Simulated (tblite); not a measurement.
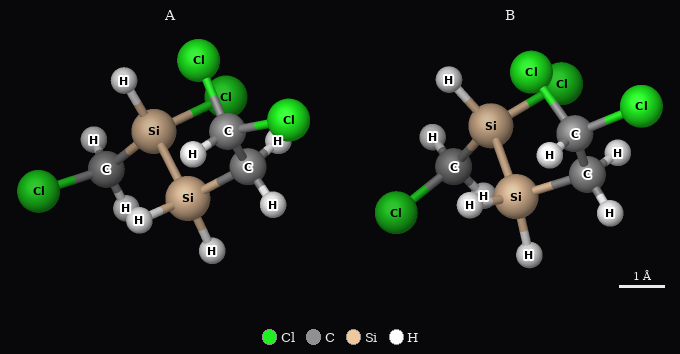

Two geometries of C$_{3}$H$_{8}$Cl$_{4}$Si$_{2}$, drawn at one scale. One is the start of a relaxation, the other its converged end. The picture is a ball-and-stick view, seen from a free direction.

Level of theory: tblite, GFN2-xTB geometry optimisation, gas phase. 

Which geometry has the lower energy?

Structure B is the relaxed one. The energy falls by 0.269 eV in 171 geometry steps. A Cl atom moves most after the best rigid fit: 0.67 Å. Largest moves by element: Cl 0.67 Å, H 0.60 Å, Si 0.31 Å, C 0.21 Å. Among the contacts that change: Cl–Si 3.622 → 3.221 Å, C–Si 1.830 → 1.922 Å, C–Si 1.872 → 1.922 Å, Cl–Si 2.059 → 2.028 Å. Among the angles between lasting bonds that change: C–Si–H 112.9° → 105.7°, Si–Si–H 110.7° → 117.2°, Si–C–H 105.3° → 111.0°. Among other motions, groups turn about Si–Si by about 25°. The run took 4.2 s on 1 thread of Arm Neoverse N1, on a shared host.
